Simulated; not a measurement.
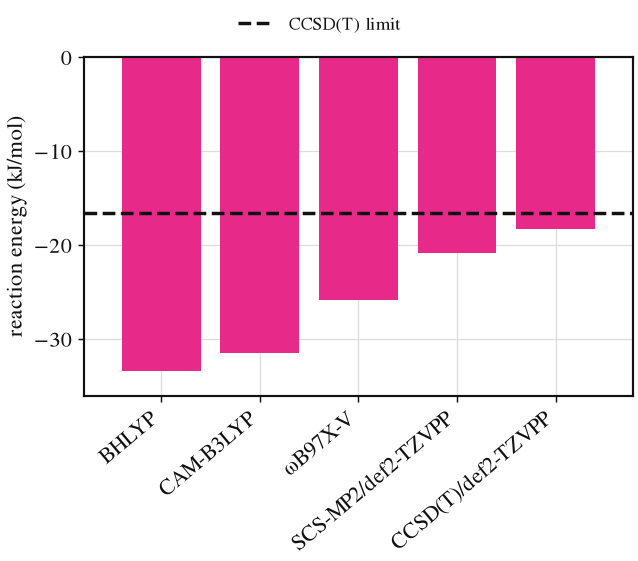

Electronic reaction energy of GaSi₂H₇S ([SiH3][S][GaH][SiH3]) + HCl (Cl) → GaSiH₄Cl ([SiH3][GaH][Cl]) + SiH₄S ([SiH3]S) (SMILES in brackets) at several levels (functionals in def2-TZVPP unless a basis is named), isolated molecules at PBE0-D4 triple-zeta geometries, minima by their frequencies, no zero-point or thermal terms. The line is frozen-core CCSD(T) at the basis limit (MP2 extrapolated from triple and quadruple zeta, plus CCSD(T) less MP2 in a smaller set). No dispersion term is added to BHLYP and CAM-B3LYP. The distance of SCS-MP2/def2-TZVPP and CCSD(T)/def2-TZVPP to the limit includes basis error.

**What range do the values span, the line included?**

From −33.5 kJ/mol (BHLYP) to −16.6 kJ/mol (CCSD(T) limit).

**Which level comes closest to the line (CCSD(T) limit), and which misses most?**

Closest CCSD(T)/def2-TZVPP (−18.4 kJ/mol), against −16.6 kJ/mol; farthest BHLYP (−33.5 kJ/mol).

Known limits of this run: no scalar relativity up to krypton; outer-core shells are correlated without core-valence functions, which makes the correlated values less sure; one conformer of each flexible molecule.
